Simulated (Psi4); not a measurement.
# Run report: C₁₀ClCo₂O₉Rh, property calculation (part 2 of 2)

C₁₀ClCo₂O₉Rh; M06-2X/def2-SVP, RKS, core potentials def2 (Psi4 1.11). The geometry comes from this level: GFN2-xTB.

### Log, continued
```
     111A     -0.041673   112A     -0.026462   113A     -0.024117
     114A     -0.016130   115A     -0.007579   116A     -0.005404
     117A     -0.003327   118A      0.011578   119A      0.014396
     120A      0.015312   121A      0.017359   122A      0.022385
     123A      0.024549   124A      0.027047   125A      0.032417
     126A      0.034417   127A      0.039152   128A      0.043799
     129A      0.046303   130A      0.047749   131A      0.049543
     132A      0.060284   133A      0.060593   134A      0.066995
     135A      0.089174   136A      0.097865   137A      0.118110
     138A      0.127924   139A      0.227437   140A      0.249521
     141A      0.267568   142A      0.275653   143A      0.313525
     144A      0.316566   145A      0.341162   146A      0.342879
     147A      0.358604   148A      0.373570   149A      0.411716
     150A      0.423584   151A      0.431037   152A      0.452476
     153A      0.453774   154A      0.466885   155A      0.482462
     156A      0.498349   157A      0.500996   158A      0.507357
     159A      0.507810   160A      0.515693   161A      0.525520
     162A      0.535783   163A      0.539863   164A      0.542930
     165A      0.549331   166A      0.550592   167A      0.566393
     168A      0.579973   169A      0.584429   170A      0.598549
     171A      0.612785   172A      0.615368   173A      0.627383
     174A      0.636515   175A      0.643663   176A      0.651543
     177A      0.657331   178A      0.673681   179A      0.682092
     180A      0.687004   181A      0.687557   182A      0.708554
     183A      0.712377   184A      0.728013   185A      0.739518
     186A      0.750351   187A      0.766725   188A      0.769777
     189A      0.778307   190A      0.783530   191A      0.788609
     192A      0.789469   193A      0.791162   194A      0.803871
     195A      0.804606   196A      0.812703   197A      0.813725
     198A      0.823566   199A      0.837715   200A      0.840278
     201A      0.849135   202A      0.850119   203A      0.860463
     204A      0.867488   205A      0.907429   206A      0.916844
     207A      0.921087   208A      0.960706   209A      0.977291
     210A      0.984063   211A      1.001832   212A      1.033706
     213A      1.039123   214A      1.046268   215A      1.048887
     216A      1.057935   217A      1.062862   218A      1.072034
     219A      1.079162   220A      1.083940   221A      1.084385
     222A      1.095486   223A      1.102947   224A      1.103622
     225A      1.115959   226A      1.125365   227A      1.134408
     228A      1.140867   229A      1.152739   230A      1.155007
     231A      1.164166   232A      1.175727   233A      1.187098
     234A      1.192141   235A      1.198633   236A      1.211731
     237A      1.223927   238A      1.243723   239A      1.259346
     240A      1.273480   241A      1.303612   242A      1.305224
     243A      1.330851   244A      1.365209   245A      1.464856
     246A      1.513090   247A      1.517101   248A      1.523415
     249A      1.536107   250A      1.556356   251A      1.581160
     252A      1.583751   253A      1.592862   254A      1.595123
     255A      1.623278   256A      1.628601   257A      1.632769
     258A      1.637607   259A      1.642523   260A      1.643216
     261A      1.644555   262A      1.648338   263A      1.653829
     264A      1.661783   265A      1.665894   266A      1.667056
     267A      1.676499   268A      1.684066   269A      1.684563
     270A      1.689526   271A      1.691759   272A      1.699513
     273A      1.702246   274A      1.703683   275A      1.709418
     276A      1.729750   277A      1.734031   278A      1.739509
     279A      1.744614   280A      1.749965   281A      1.760247
     282A      1.772589   283A      1.790086   284A      1.801911
     285A      1.808084   286A      1.864455   287A      1.882289
     288A      1.886337   289A      1.926137   290A      1.947410
     291A      1.949252   292A      1.959657   293A      1.980168
     294A      2.008586   295A      2.017316   296A      2.036513
     297A      2.058831   298A      2.069714   299A      2.159360
     300A      2.166591   301A      2.181569   302A      2.228576
     303A      2.244907   304A      2.273138   305A      2.309535
     306A      2.334782   307A      2.414761   308A      2.616700
     309A      2.632781   310A      2.651199   311A      2.652021
     312A      2.652676   313A      2.653163   314A      2.654377
     315A      2.655708   316A      2.656610   317A      2.660120
     318A      2.662243   319A      2.662411   320A      2.662819
     321A      2.663048   322A      2.664200   323A      2.667754
     324A      2.669593   325A      2.671051   326A      2.673084
     327A      2.682000   328A      2.720786   329A      2.750887
     330A      2.773663   331A      2.777323   332A      2.814945
     333A      2.817450   334A      2.865508   335A      2.880762
     336A      3.186919   337A      3.192389   338A      3.195076
     339A      3.208527   340A      3.211187   341A      3.216552
     342A      3.220824   343A      3.222627   344A      3.226246
     345A      3.229316   346A      3.230054   347A      3.231614
     348A      3.244701   349A      3.248652   350A      3.258877
     351A      3.266423   352A      3.278735   353A      3.285465
     354A      3.668569   355A      3.669064   356A      3.678052
     357A      3.679070   358A      3.689916   359A      3.703533
     360A      3.707733   361A      3.708001   362A      3.717110
     363A      4.948311   364A      4.950233   365A      4.957229
     366A      4.960160   367A      4.964139   368A      4.966085
     369A      4.974479   370A      4.987916   371A      5.022614
     372A      5.030212   373A      5.051009   374A      5.051709
     375A      5.081052   376A      5.096669   377A     48.755765

    Final Occupation by Irrep:
              A
    DOCC [   110 ]
    NA   [   110 ]
    NB   [   110 ]

  @DF-RKS Final Energy: -4392.40316941668971

   => Energetics <=

    Nuclear Repulsion Energy =           3515.4499912917372058
    One-Electron Energy =              -13113.5366720532874751
    Two-Electron Energy =                5343.5441803006624468
    DFT Exchange-Correlation Energy =    -137.8606689558028222
    Empirical Dispersion Energy =           0.0000000000000000
    VV10 Nonlocal Energy =                  0.0000000000000000
    Total Energy =                      -4392.4031694166897068

Computation Completed

Properties will be evaluated at   0.000000,   0.000000,   0.000000 [a0]

Properties computed using the SCF density matrix

 Multipole Moments:

 ------------------------------------------------------------------------------------
     Multipole            Electronic (a.u.)      Nuclear  (a.u.)        Total (a.u.)
 ------------------------------------------------------------------------------------

 L = 1.  Multiply by 2.5417464519 to convert [e a0] to [Debye]
 Dipole X            :        -79.3667965           79.8316364            0.4648399
 Dipole Y            :          1.5232412           -1.5328748           -0.0096335
 Dipole Z            :          4.7014337           -4.7000320            0.0014017
 Magnitude           :                                                    0.4649418

 ------------------------------------------------------------------------------------

	total time  =       1651 seconds =      27.52 minutes

Properties will be evaluated at   0.000000,   0.000000,   0.000000 [a0]

Properties computed using the M06-2X density matrix

 Multipole Moments:

 ------------------------------------------------------------------------------------
     Multipole            Electronic (a.u.)      Nuclear  (a.u.)        Total (a.u.)
 ------------------------------------------------------------------------------------

 L = 1.  Multiply by 2.5417464519 to convert [e a0] to [Debye]
 Dipole X            :        -79.3667965           79.8316364            0.4648399
 Dipole Y            :          1.5232412           -1.5328748           -0.0096335
 Dipole Z            :          4.7014337           -4.7000320            0.0014017
 Magnitude           :                                                    0.4649418

 L = 2.  Multiply by 1.3450342976 to convert [e a0^2] to [Debye ang]
 Quadrupole XX       :      -2523.5717692         2401.0747871         -122.4969821
 Quadrupole XY       :          5.4787412           -5.4215698            0.0571713
 Quadrupole XZ       :         12.2216306          -11.8601719            0.3614586
 Quadrupole YY       :      -2394.2196905         2273.3435929         -120.8760975
 Quadrupole YZ       :         -3.5327148            3.5056742           -0.0270406
 Quadrupole ZZ       :      -1923.6349453         1796.1380271         -127.4969182
 Traceless XX        :       -243.0963009          244.2226514            1.1263505
 Traceless YY        :       -113.7442221          116.4914572            2.7472351
 Traceless ZZ        :        356.8405230         -360.7141086           -3.8735856

 ------------------------------------------------------------------------------------
  Mulliken Charges: (a.u.)
   Center  Symbol    Alpha    Beta     Spin     Total
       1     C     3.11999  3.11999  0.00000 -0.23998
       2    CL     8.52426  8.52426  0.00000 -0.04852
       3    CO    13.65549 13.65549  0.00000 -0.31097
       4     C     2.90488  2.90488  0.00000  0.19024
       5     O     4.01186  4.01186  0.00000 -0.02371
       6     C     2.91988  2.91988  0.00000  0.16024
       7     O     4.01561  4.01561  0.00000 -0.03123
       8     C     2.88918  2.88918  0.00000  0.22164
       9     O     4.01155  4.01155  0.00000 -0.02311
      10    RH     8.65361  8.65361  0.00000 -0.30721
      11     C     2.94003  2.94003  0.00000  0.11994
      12     O     4.01412  4.01412  0.00000 -0.02825
      13     C     2.96120  2.96120  0.00000  0.07759
      14     O     4.01600  4.01600  0.00000 -0.03199
      15     C     2.94027  2.94027  0.00000  0.11945
      16     O     4.01395  4.01395  0.00000 -0.02791
      17    CO    13.65489 13.65489  0.00000 -0.30979
      18     C     2.90505  2.90505  0.00000  0.18990
      19     O     4.01157  4.01157  0.00000 -0.02315
      20     C     2.88912  2.88912  0.00000  0.22176
      21     O     4.01157  4.01157  0.00000 -0.02315
      22     C     2.92033  2.92033  0.00000  0.15934
      23     O     4.01558  4.01558  0.00000 -0.03117

   Total alpha = 110.00000, Total beta = 110.00000, Total charge = -0.00000

  Lowdin Charges: (a.u.)
   Center  Symbol    Alpha    Beta     Spin     Total
       1     C     3.04554  3.04554  0.00000 -0.09108
       2    CL     8.41275  8.41275  0.00000  0.17449
       3    CO    13.74601 13.74601  0.00000 -0.49203
       4     C     2.91273  2.91273  0.00000  0.17455
       5     O     3.97842  3.97842  0.00000  0.04316
       6     C     2.91913  2.91913  0.00000  0.16175
       7     O     3.98357  3.98357  0.00000  0.03287
       8     C     2.89740  2.89740  0.00000  0.20520
       9     O     3.97713  3.97713  0.00000  0.04574
      10    RH     9.14927  9.14927  0.00000 -1.29855
      11     C     2.87463  2.87463  0.00000  0.25074
      12     O     3.97376  3.97376  0.00000  0.05248
      13     C     2.89062  2.89062  0.00000  0.21875
      14     O     3.97687  3.97687  0.00000  0.04625
      15     C     2.87459  2.87459  0.00000  0.25082
      16     O     3.97367  3.97367  0.00000  0.05266
      17    CO    13.74579 13.74579  0.00000 -0.49157
      18     C     2.91241  2.91241  0.00000  0.17518
      19     O     3.97815  3.97815  0.00000  0.04371
      20     C     2.89733  2.89733  0.00000  0.20534
      21     O     3.97718  3.97718  0.00000  0.04563
      22     C     2.91950  2.91950  0.00000  0.16100
      23     O     3.98355  3.98355  0.00000  0.03290

  Total alpha = 110.00000, Total beta = 110.00000, Total charge = -0.00000
```

### Standard output
```
total energy -4392.40316942 hartree = -119523.37811 eV
```

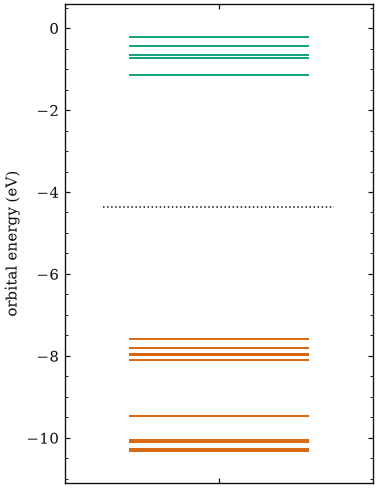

Orbital energies near the frontier; the dotted line parts filled from empty levels, and levels within 0.02 eV of each other stand side by side. Highest filled −7.58 eV, lowest empty −1.13 eV, 6.45 eV apart.

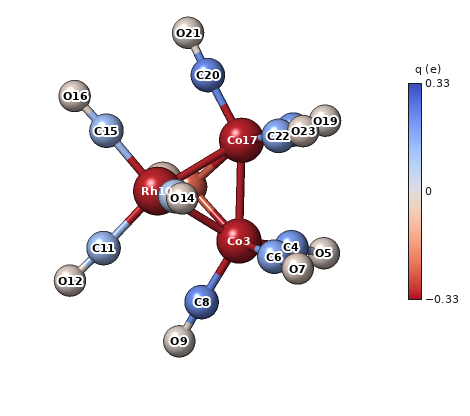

Mulliken charges, as the colour of each atom (ball-and-stick view, seen at a tilt; atoms are numbered from 1 in the order of the input). By element: C −0.24 to +0.22, Cl −0.05, Co −0.31, O −0.03 to −0.02 and Rh −0.31 e.

The run was set up as follows.

### Input (c10clco2o9rh.py)
```python
import psi4

psi4.set_memory(3300000000)
psi4.set_num_threads(1)
psi4.core.set_output_file('psi4.out', False)

m = psi4.geometry("""
C      0.104730    -0.002490    -1.340320
Cl     0.235350    -0.002120    -3.032040
Co     0.735410    -1.238640     0.039540
C      2.434490    -1.472950    -0.480520
O      3.501220    -1.672110    -0.828850
C      0.778160    -1.496240     1.827840
O      0.839870    -1.706460     2.947900
C      0.096370    -2.753940    -0.666180
O     -0.259540    -3.730300    -1.137480
Rh    -1.466320     0.028160    -0.018280
C     -2.550180    -1.376170    -0.737390
O     -3.232580    -2.177510    -1.176260
C     -1.962270     0.051650     1.871760
O     -2.325200     0.081790     2.952470
C     -2.486050     1.469890    -0.757730
O     -3.124680     2.296790    -1.214620
Co     0.784660     1.202630     0.043300
C      2.479100     1.379440    -0.516040
O      3.540710     1.540180    -0.897890
C      0.192430     2.755820    -0.618250
O     -0.132270     3.760850    -1.050320
C      0.864850     1.434870     1.833850
O      0.951720     1.626870     2.955510
symmetry c1
""")

options = {'basis': 'def2-SVP', 'puream': True, 'scf_type': 'df', 'dft_radial_points': 150, 'dft_spherical_points': 974}
psi4.set_options(options)

e_tot, wfn = psi4.energy("m06-2x", return_wfn=True)
psi4.oeprop(wfn, "DIPOLE", "QUADRUPOLE", "MULLIKEN_CHARGES", "LOWDIN_CHARGES", title="M06-2X")
print(f'total energy {e_tot:.8f} hartree = {e_tot * 27.211386:.5f} eV')
```

Launch command:
```bash
python c10clco2o9rh.py
```

### Key numbers

| quantity | value |
| --- | --- |
| outcome | converged |
| total energy | −4392.403169 hartree |
| basis functions | 377 |
| HOMO | −7.58 eV |
| LUMO | −1.13 eV |
| dipole moment | 1.18 D |
| hardware | 1 thread of Intel Xeon (Sapphire Rapids), 64 GiB of memory available, shared host |
| wall time | 28 min |
| peak memory | 3.7 GiB |
